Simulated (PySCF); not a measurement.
**C$_{3}$H$_{2}$F$_{3}$N$_{3}$Si: density, localisation and related maps**

```xyz
12

N     2.2980   -0.1762   -2.2079
C     1.5270   -0.0095   -1.3794
Si    0.3164    0.2544    0.0231
N     0.7271   -0.2958    1.5775
C    -0.1220    2.0664    0.0125
N    -0.3636    3.1838    0.0089
C    -1.2702   -0.7657   -0.4398
F    -1.6921   -0.5654   -1.6980
F    -1.0496   -2.0925   -0.3169
F    -2.3129   -0.4900    0.3645
H     0.4625   -1.2089    1.9137
H     1.4806    0.0985    2.1157
```

Geometry: GFN2-xTB.

These are results of PySCF 2.14.0, PBE0/pcSseg-1, SCF density, gas phase, non-relativistic, not measurements.

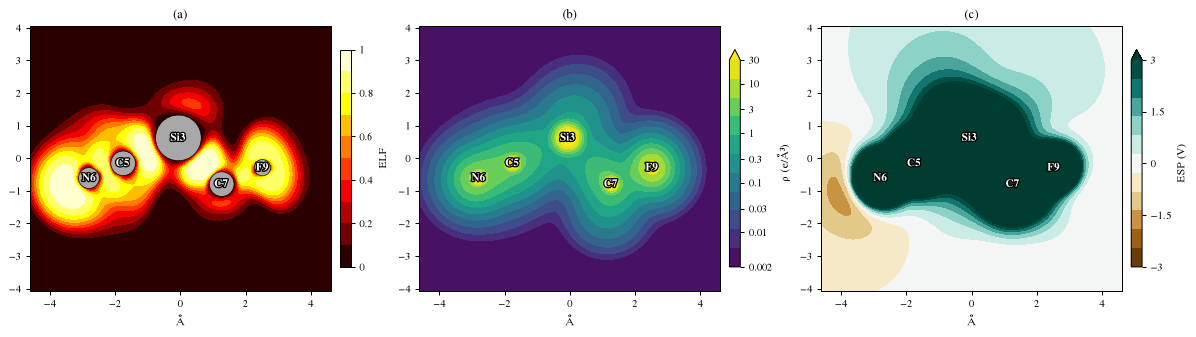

Figure 1. (a) electron localisation function; (b) total electron density; (c) molecular electrostatic potential on the plane of atoms C5, Si3 and C7. Grey discs cover the atomic cores in the ELF map.

**Describe what can be read from this map.**

The plane passes through Si, C, N and F nuclei.
C–N (1.14 Å): ρ at the midpoint is about 3.7 e/Å³; the ELF peaks at about 0.90 between the atoms; a short, multiple covalent bond.
C–F (1.35 Å): the density is about 2.3 e/Å³ at the midpoint, with its minimum of 1.9 e/Å³ about 0.5 Å from C; the ELF peaks at about 0.85 between the atoms (a polar covalent bond).
C–Si (1.86 Å): ρ at the midpoint is about 0.92 e/Å³; the ELF peaks at about 1 between the atoms; a covalent bond.
C–Si (1.94 Å): ρ at the midpoint is about 0.96 e/Å³; the ELF peaks at about 1 between the atoms; a covalent bond.
The ELF also peaks beside N6 and F9, away from the bonds: lone-pair regions.
In this plane, outside the dense part of the molecule, the potential is most negative (−1.6 V) near N6.

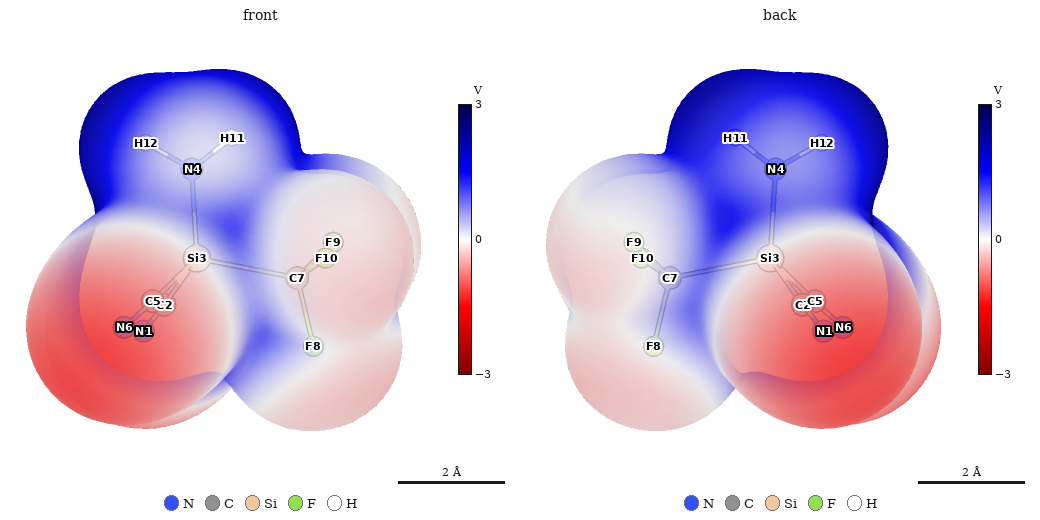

Figure 2. The molecular electrostatic potential painted on the density surface at 0.001 e/bohr³, seen from the front and from behind; the colour scale runs from red (negative) to blue (positive).

**Describe the electrostatic potential map.**

The most negative region (about −1.2 V) lies over N1 and N6, the most positive (about +2.5 V) over Si3.

**What dipole moment does the calculation give?**

Its dipole moment is 4.56 D.

Cost: the PBE0/pcSseg-1 NMR shielding run behind this (12 atoms in its input) needed 41 s of wall time on one thread of Arm Neoverse V1, with a peak memory of 0.83 GiB. The host was shared with other jobs, which can slow a run.
